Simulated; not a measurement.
Molecular dynamics, with input and output: Si₂H₅ClO (part 2 of 2)

The same run, continued: Si₂H₅ClO; RKS r2SCAN-D4/def2-SVP. It belongs to a series of runs on one base structure; here: dynamics from the highest image of the converged band.

Geometry of the input (Å):
```
Si 0.3626  1.3760  0.2476
O  0.0682  -0.2486  0.6770
Si -0.7162  -1.6920  -0.2696
Cl 0.8365  -3.0740  -0.4755
H  1.0755  1.3528  -1.0592
H  1.1841  2.0119  1.3110
H  -0.9403  2.0874  0.1172
H  -0.9742  -0.7691  1.0859
H  -0.8078  -1.0906  -1.6514
```

What the program printed, continued
```
md step   100: t =    50.00 fs  T =   707.5 K  F+E_penalty+E_count = -30392.94397453 eV  E_kin = 0.640205 eV  conserved = -30392.30376972 eV  (30 SCF iters, 3 dispersion substeps)
md step   101: t =    50.50 fs  T =   695.2 K  F+E_penalty+E_count = -30392.93336330 eV  E_kin = 0.629012 eV  conserved = -30392.30435116 eV  (30 SCF iters, 3 dispersion substeps)
md step   102: t =    51.00 fs  T =   698.8 K  F+E_penalty+E_count = -30392.93817038 eV  E_kin = 0.632272 eV  conserved = -30392.30589792 eV  (30 SCF iters, 3 dispersion substeps)
md step   103: t =    51.50 fs  T =   695.4 K  F+E_penalty+E_count = -30392.93630495 eV  E_kin = 0.629231 eV  conserved = -30392.30707388 eV  (30 SCF iters, 3 dispersion substeps)
md step   104: t =    52.00 fs  T =   666.5 K  F+E_penalty+E_count = -30392.91027792 eV  E_kin = 0.603061 eV  conserved = -30392.30721689 eV  (30 SCF iters, 3 dispersion substeps)
md step   105: t =    52.50 fs  T =   608.8 K  F+E_penalty+E_count = -30392.85738614 eV  E_kin = 0.550840 eV  conserved = -30392.30654610 eV  (30 SCF iters, 3 dispersion substeps)
md step   106: t =    53.00 fs  T =   532.5 K  F+E_penalty+E_count = -30392.78736003 eV  E_kin = 0.481784 eV  conserved = -30392.30557583 eV  (30 SCF iters, 3 dispersion substeps)
md step   107: t =    53.50 fs  T =   453.5 K  F+E_penalty+E_count = -30392.71500551 eV  E_kin = 0.410313 eV  conserved = -30392.30469270 eV  (30 SCF iters, 3 dispersion substeps)
md step   108: t =    54.00 fs  T =   386.9 K  F+E_penalty+E_count = -30392.65418417 eV  E_kin = 0.350103 eV  conserved = -30392.30408148 eV  (31 SCF iters, 3 dispersion substeps)
md step   109: t =    54.50 fs  T =   343.6 K  F+E_penalty+E_count = -30392.61466034 eV  E_kin = 0.310858 eV  conserved = -30392.30380262 eV  (31 SCF iters, 3 dispersion substeps)
md step   110: t =    55.00 fs  T =   328.3 K  F+E_penalty+E_count = -30392.60091206 eV  E_kin = 0.297041 eV  conserved = -30392.30387085 eV  (30 SCF iters, 3 dispersion substeps)
md step   111: t =    55.50 fs  T =   339.9 K  F+E_penalty+E_count = -30392.61180262 eV  E_kin = 0.307514 eV  conserved = -30392.30428868 eV  (30 SCF iters, 3 dispersion substeps)
md step   112: t =    56.00 fs  T =   370.9 K  F+E_penalty+E_count = -30392.64061297 eV  E_kin = 0.335581 eV  conserved = -30392.30503185 eV  (30 SCF iters, 3 dispersion substeps)
md step   113: t =    56.50 fs  T =   408.6 K  F+E_penalty+E_count = -30392.67565676 eV  E_kin = 0.369668 eV  conserved = -30392.30598912 eV  (29 SCF iters, 3 dispersion substeps)
md step   114: t =    57.00 fs  T =   437.1 K  F+E_penalty+E_count = -30392.70239009 eV  E_kin = 0.395523 eV  conserved = -30392.30686741 eV  (28 SCF iters, 3 dispersion substeps)
md step   115: t =    57.50 fs  T =   443.3 K  F+E_penalty+E_count = -30392.70828546 eV  E_kin = 0.401130 eV  conserved = -30392.30715515 eV  (30 SCF iters, 3 dispersion substeps)
md step   116: t =    58.00 fs  T =   424.6 K  F+E_penalty+E_count = -30392.69057094 eV  E_kin = 0.384205 eV  conserved = -30392.30636577 eV  (30 SCF iters, 3 dispersion substeps)
md step   117: t =    58.50 fs  T =   395.7 K  F+E_penalty+E_count = -30392.66271490 eV  E_kin = 0.358043 eV  conserved = -30392.30467207 eV  (30 SCF iters, 3 dispersion substeps)
md step   118: t =    59.00 fs  T =   383.9 K  F+E_penalty+E_count = -30392.65063951 eV  E_kin = 0.347337 eV  conserved = -30392.30330258 eV  (31 SCF iters, 3 dispersion substeps)
md step   119: t =    59.50 fs  T =   409.8 K  F+E_penalty+E_count = -30392.67442233 eV  E_kin = 0.370834 eV  conserved = -30392.30358857 eV  (31 SCF iters, 3 dispersion substeps)
md step   120: t =    60.00 fs  T =   469.0 K  F+E_penalty+E_count = -30392.72971289 eV  E_kin = 0.424347 eV  conserved = -30392.30536601 eV  (30 SCF iters, 3 dispersion substeps)
md step   121: t =    60.50 fs  T =   533.8 K  F+E_penalty+E_count = -30392.79017723 eV  E_kin = 0.483027 eV  conserved = -30392.30715017 eV  (30 SCF iters, 3 dispersion substeps)
md step   122: t =    61.00 fs  T =   575.5 K  F+E_penalty+E_count = -30392.82853543 eV  E_kin = 0.520718 eV  conserved = -30392.30781749 eV  (30 SCF iters, 3 dispersion substeps)
these checks for a lower state are left out or cut short: starts, cluster_reference, orbital_swaps, neighbouring_geometries, increment
1020 factors; their error is unknown
mean field -30392.78042390 eV, -1116.9140796120 hartree, gradient 1.4e-5 eV, S^2 0.000000; 0 other end points of the search recorded, 0 dependent functions left out
the calculation of the forces begins
reference -30392.78043374 eV, -1116.9140799734 hartree; 29, 29 occupied and 64, 64 virtual orbitals, 1020 factors
1020 factors; their error is unknown
mean field evaluation 992: about -30392.4967 eV, gradient 1.0e1 eV
mean field -30392.78042390 eV, -1116.9140796120 hartree, gradient 1.4e-5 eV, S^2 0.000000; 1 other end points of the search recorded, 0 dependent functions left out
the calculation of the forces begins
reference -30392.78043374 eV, -1116.9140799734 hartree; 29, 29 occupied and 64, 64 virtual orbitals, 1020 factors
md step   123: t =    61.50 fs  T =   581.4 K  F+E_penalty+E_count = -30392.83344781 eV  E_kin = 0.526087 eV  conserved = -30392.30736066 eV  (29 SCF iters, 3 dispersion substeps)
```

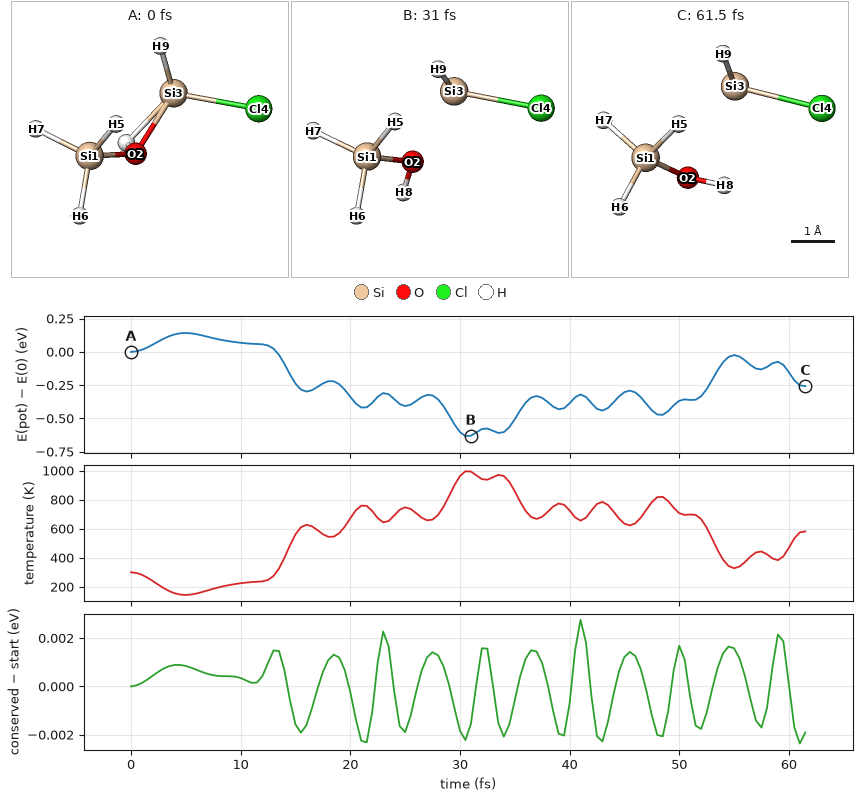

**Figure 1.** Frames of the molecular dynamics (ball-and-stick, seen at a tilt) above the curves, on which the letters mark them. The trajectory kept here has 124 frames over 61.5 fs. The temperature starts at 300 K, ranges from 144 to 996 K and averages 667 K over the second half. The potential energy ends 0.257 eV below its first value. The conserved quantity stays within 0.0051 eV. After an unweighted best fit of the last frame on the first, the root-mean-square displacement is 0.69 Å, and H8 has moved furthest (1.61 Å).

```
Total energy: -30392.83345764 eV, -1116.9160285659 hartree
Atom 0 at     0.338568     1.473926     0.239761 Å, force     0.098523     0.247261    -0.602455 eV/Å
Atom 1 at     0.162407     0.006466     1.118350 Å, force     1.595035    -0.380285    -1.181938 eV/Å
Atom 2 at    -0.857699    -1.829571    -0.493639 Å, force     0.330231    -0.110002    -0.220584 eV/Å
Atom 3 at     0.860305    -3.176709    -0.470553 Å, force    -0.450954     0.680569     0.041620 eV/Å
Atom 4 at     1.189243     1.273198    -1.020139 Å, force    -0.312605    -0.069436     0.639567 eV/Å
Atom 5 at     0.994830     2.573139     1.036244 Å, force    -0.231527    -0.323761     0.026590 eV/Å
Atom 6 at    -1.043025     1.805383    -0.166592 Å, force    -0.116032     0.200856     0.035412 eV/Å
Atom 7 at     1.053131    -0.418121     0.982734 Å, force    -0.914545    -0.013199     0.663886 eV/Å
Atom 8 at    -0.377074    -0.974260    -1.747118 Å, force     0.001874    -0.232003     0.597902 eV/Å
Dipole moment:     0.174600     0.557178     0.030937 e Å
```

Trajectory as extended XYZ (Å, eV, eV/Å), 11 of the 124 frames kept, from step=0 to step=123
```
9
Properties=species:S:1:pos:R:3:forces:R:3 step=0 time_fs=0.0 energy=-30392.57690 temperature=300.0
Si    0.3626    1.3760    0.2476   -0.0006  -0.0016   0.0005
O     0.0682   -0.2486    0.6770    0.0040   0.0010  -0.0056
Si   -0.7162   -1.6920   -0.2696   -0.0001   0.0010   0.0020
Cl    0.8365   -3.0740   -0.4755   -0.0016   0.0006  -0.0006
H     1.0755    1.3528   -1.0592    0.0015   0.0006   0.0010
H     1.1841    2.0119    1.3110   -0.0017   0.0003   0.0012
H    -0.9403    2.0874    0.1172   -0.0003  -0.0002  -0.0017
H    -0.9742   -0.7691    1.0859   -0.0009  -0.0015   0.0033
H    -0.8078   -1.0906   -1.6514   -0.0003  -0.0003  -0.0003
9
Properties=species:S:1:pos:R:3:forces:R:3 step=12 time_fs=6.0 energy=-30392.44450 temperature=154.4
Si    0.3609    1.3943    0.2382   -0.1908  -0.6819   0.4761
O     0.0644   -0.2560    0.6869   -0.2966   0.0210   0.2498
Si   -0.7061   -1.6864   -0.2683   -0.0469  -0.0199   0.3728
Cl    0.8296   -3.0858   -0.4799    0.1628  -0.1973   0.1626
H     1.0871    1.3574   -1.0944   -0.3236   0.1290   0.4761
H     1.1521    1.9856    1.3742   -0.0769   0.0242  -0.4178
H    -1.0254    1.9672    0.2292    0.3035   0.2532  -0.2788
H    -0.9829   -0.7269    1.1633    0.7323   0.1769  -0.7213
H    -0.6220   -1.1280   -1.6469   -0.2637   0.2948  -0.3195
9
Properties=species:S:1:pos:R:3:forces:R:3 step=25 time_fs=12.5 energy=-30392.52875 temperature=247.9
Si    0.3544    1.4052    0.2354   -0.9638  -0.6612   0.9657
O     0.0571   -0.2621    0.7025    2.5799   1.1704  -0.8197
Si   -0.6967   -1.6830   -0.2670   -0.8209  -1.3627  -2.2485
Cl    0.8242   -3.1005   -0.4830    0.5040  -0.2676   0.1362
H     1.0278    1.3993   -1.0410    0.3258  -0.0663  -0.6566
H     1.1189    1.9837    1.3365    0.3638   0.2782   0.2323
H    -1.0266    1.9325    0.2509   -0.0506   0.3357  -0.2602
H    -0.7747   -0.5668    1.0885   -1.8112   0.5140   2.0077
H    -0.5134   -1.0760   -1.7044   -0.1271   0.0594   0.6430
9
Properties=species:S:1:pos:R:3:forces:R:3 step=37 time_fs=18.5 energy=-30392.79788 temperature=545.7
Si    0.3398    1.4079    0.2425    0.7012   0.4031  -0.4892
O     0.0775   -0.2508    0.7133   -2.1244   1.0417   2.4224
Si   -0.6976   -1.6931   -0.2875   -1.4388  -0.8723  -0.2158
Cl    0.8239   -3.1168   -0.4844    0.6048  -0.1765   0.0587
H     1.0308    1.4226   -1.1151   -0.3061  -0.1264   0.7015
H     1.1732    2.0543    1.3280   -0.2846  -0.1862  -0.3558
H    -1.0230    2.0096    0.1827    0.0939   0.0218  -0.0096
H    -0.7666   -0.2216    1.3774    2.5817  -0.4523  -1.7272
H    -0.4609   -0.9923   -1.5933    0.1721   0.3471  -0.3849
9
Properties=species:S:1:pos:R:3:forces:R:3 step=49 time_fs=24.5 energy=-30392.96816 temperature=730.6
Si    0.3308    1.4146    0.2448   -0.0587   0.5724  -0.8303
O     0.0841   -0.2182    0.7493    0.7810   1.0187  -0.2259
Si   -0.7154   -1.7138   -0.3140   -1.1410  -0.0370  -0.4676
Cl    0.8293   -3.1346   -0.4852    0.5080   0.0156   0.0280
H     0.9780    1.4038   -1.0445    0.4328  -0.1205  -0.6332
H     1.1684    2.0870    1.2478    0.0975   0.0674   0.3928
H    -0.9948    2.0954    0.1113    0.0521  -0.1773   0.1957
H    -0.3917    0.0068    1.5436   -0.7393  -1.1024   1.3254
H    -0.3611   -0.8210   -1.5449    0.0677  -0.2369   0.2151
9
Properties=species:S:1:pos:R:3:forces:R:3 step=62 time_fs=31.0 energy=-30393.20667 temperature=994.3
Si    0.3233    1.4295    0.2359    0.8098   0.5097  -0.7828
O     0.0978   -0.1584    0.8107    0.2316  -0.1927  -0.7407
Si   -0.7492   -1.7370   -0.3485   -0.0750   0.4844  -0.3063
Cl    0.8406   -3.1537   -0.4857    0.1154   0.2315   0.0611
H     1.0265    1.3399   -1.0951   -0.1849   0.0107   0.5112
H     1.1723    2.1287    1.2613   -0.1694  -0.1312  -0.0975
H    -0.9637    2.1396    0.0949   -0.2392  -0.0037   0.0206
H    -0.0601   -0.1664    1.7457   -0.2437  -0.3931   1.1961
H    -0.2345   -0.7171   -1.4391   -0.2446  -0.5155   0.1384
9
Properties=species:S:1:pos:R:3:forces:R:3 step=74 time_fs=37.0 energy=-30392.90821 temperature=667.8
Si    0.3237    1.4492    0.2202    0.1904   0.0982   0.8528
O     0.1060   -0.1040    0.8834    0.1993  -2.4345   2.5688
Si   -0.7830   -1.7536   -0.3834    0.1192  -0.1769   0.6226
Cl    0.8523   -3.1691   -0.4856   -0.2002   0.4042   0.1260
H     1.0506    1.2824   -1.0554   -0.0205   0.0991  -0.0657
H     1.1403    2.1446    1.2669   -0.0232   0.1268  -0.2144
H    -0.9919    2.1628    0.0908    0.2053  -0.2536  -0.1244
H     0.3058   -0.5050    1.8348   -0.5268   1.8492  -2.9147
H    -0.1789   -0.7659   -1.3223    0.0564   0.2874  -0.8512
9
Properties=species:S:1:pos:R:3:forces:R:3 step=86 time_fs=43.0 energy=-30393.01810 temperature=785.1
Si    0.3271    1.4684    0.2135    0.4121  -1.1503   0.9840
O     0.1082   -0.0783    0.9685   -0.4450  -0.5148  -0.5099
Si   -0.8142   -1.7708   -0.4130    0.8466   0.2987  -0.0786
Cl    0.8621   -3.1805   -0.4842   -0.4539   0.5579   0.1900
H     1.0712    1.2549   -1.0333    0.1030   0.1649  -0.3049
H     1.1078    2.2069    1.2192    0.2347   0.3774   0.1076
H    -0.9847    2.1130    0.0474   -0.2722  -0.0921  -0.1492
H     0.6667   -0.5441    1.6179   -0.0216   0.6706  -0.2902
H    -0.1398   -0.7767   -1.4225   -0.4038  -0.3124   0.0512
9
Properties=species:S:1:pos:R:3:forces:R:3 step=98 time_fs=49.0 energy=-30393.02127 temperature=790.0
Si    0.3354    1.4758    0.2183    0.3038  -0.5330   0.2318
O     0.1075   -0.0628    1.0388   -1.2240   1.1979  -1.5474
Si   -0.8360   -1.7855   -0.4424    0.7840  -0.1517   0.0318
Cl    0.8675   -3.1865   -0.4810   -0.6040   0.6920   0.1551
H     1.1097    1.2811   -1.0805   -0.2946   0.1076   0.5836
H     1.1232    2.3629    1.1747   -0.3291  -0.3078  -0.3527
H    -1.0326    2.0196   -0.0398    0.1924  -0.1504   0.0595
H     0.9317   -0.3790    1.3668    1.3465  -0.7547   0.6473
H    -0.2134   -0.8624   -1.5357   -0.1750  -0.1000   0.1910
9
Properties=species:S:1:pos:R:3:forces:R:3 step=111 time_fs=55.5 energy=-30392.61180 temperature=339.9
Si    0.3451    1.4762    0.2282   -1.5991  -0.2881   0.3356
O     0.1155   -0.0361    1.0959    3.7353   0.3862  -1.4760
Si   -0.8496   -1.8041   -0.4724    0.2748  -0.7541   0.6774
Cl    0.8669   -3.1854   -0.4759   -0.5985   0.7567   0.0619
H     1.0966    1.3302   -1.0043    0.5026  -0.3640  -0.5661
H     1.0561    2.4637    1.0465    0.1141   0.1941   0.4649
H    -1.0386    1.8812   -0.1179   -0.0300   0.1882   0.0672
H     1.1467   -0.2354    1.0599   -2.7116  -0.5035   0.7023
H    -0.3414   -0.9709   -1.6239    0.3124   0.3844  -0.2672
9
Properties=species:S:1:pos:R:3:forces:R:3 step=123 time_fs=61.5 energy=-30392.83345 temperature=581.4
Si    0.3386    1.4739    0.2398    0.0985   0.2473  -0.6025
O     0.1624    0.0065    1.1184    1.5950  -0.3803  -1.1819
Si   -0.8577   -1.8296   -0.4936    0.3302  -0.1100  -0.2206
Cl    0.8603   -3.1767   -0.4706   -0.4510   0.6806   0.0416
H     1.1892    1.2732   -1.0201   -0.3126  -0.0694   0.6396
H     0.9948    2.5731    1.0362   -0.2315  -0.3238   0.0266
H    -1.0430    1.8054   -0.1666   -0.1160   0.2009   0.0354
H     1.0531   -0.4181    0.9827   -0.9145  -0.0132   0.6639
H    -0.3771   -0.9743   -1.7471    0.0019  -0.2320   0.5979
```

Key numbers

```json
{"quantity": "outcome", "value": "finished"}
{"quantity": "mean temperature over the second half", "value": "667 K"}
{"quantity": "trajectory", "value": "123 steps, 61.5 fs"}
{"quantity": "ensemble", "value": "nve"}
{"quantity": "temperature in the input", "value": "300.0 K"}
{"quantity": "time step", "value": "0.5 fs"}
{"quantity": "potential energy (last step)", "value": "−30392.8335 eV"}
{"quantity": "mean-field energy (last step)", "value": "−30392.7804 eV"}
{"quantity": "largest force (length of the vector) (last step)", "value": "2.021 eV/Å"}
{"quantity": "hardware", "value": "2 threads of AMD EPYC (Zen 3), 16 GiB of memory available, shared host"}
{"quantity": "wall time", "value": "5.7 min (CPU time 11 min)"}
{"quantity": "peak memory", "value": "0.17 GiB"}
```

Notes

So short a trajectory is not equilibrated.
